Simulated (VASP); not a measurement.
# The band structure of 1T-PbI₂ monolayer

1T-PbI₂ monolayer, a = 4.535 Å in the plane. These bands were calculated in VASP with the PBE functional and spin–orbit coupling (a plane-wave cutoff of 350 eV and 9 × 9 × 1 k-points). Dots are the computed points. Zero is the top of the valence band.

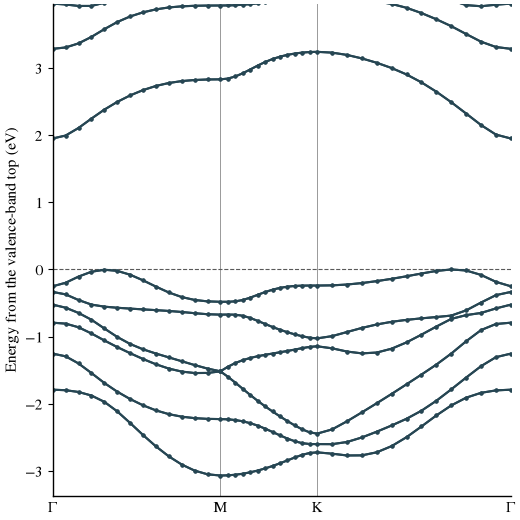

Along this path the valence-band top lies between Γ and K (about 31 % of the way from Γ) and the conduction-band bottom at Γ. The gap between them is 1.95 eV and indirect; the smallest vertical gap is 2.19 eV, between Γ and M (about 8 % of the way from Γ). Another maximum, between Γ and M (about 31 % of the way from Γ), lies only 4 meV lower. The uppermost set of filled bands, six in number, spans 3.1 eV on these lines. PBE as a rule gives too small a gap, so the measured one is probably larger.

```
point  highest filled (eV)  lowest empty (eV)  difference (eV)
    Γ                −0.25               1.95             2.20
    M                −0.48               2.83             3.31
    K                −0.24               3.24             3.48
```

The run (VASP, SCF and bands, PBE+D3(BJ), spin-orbit, PbI2, 3 atoms, k-mesh 9×9×1, cutoff 350 eV) took 1.9 min on 4 MPI ranks of Intel Xeon 6975P-C (Granite Rapids), shared host.
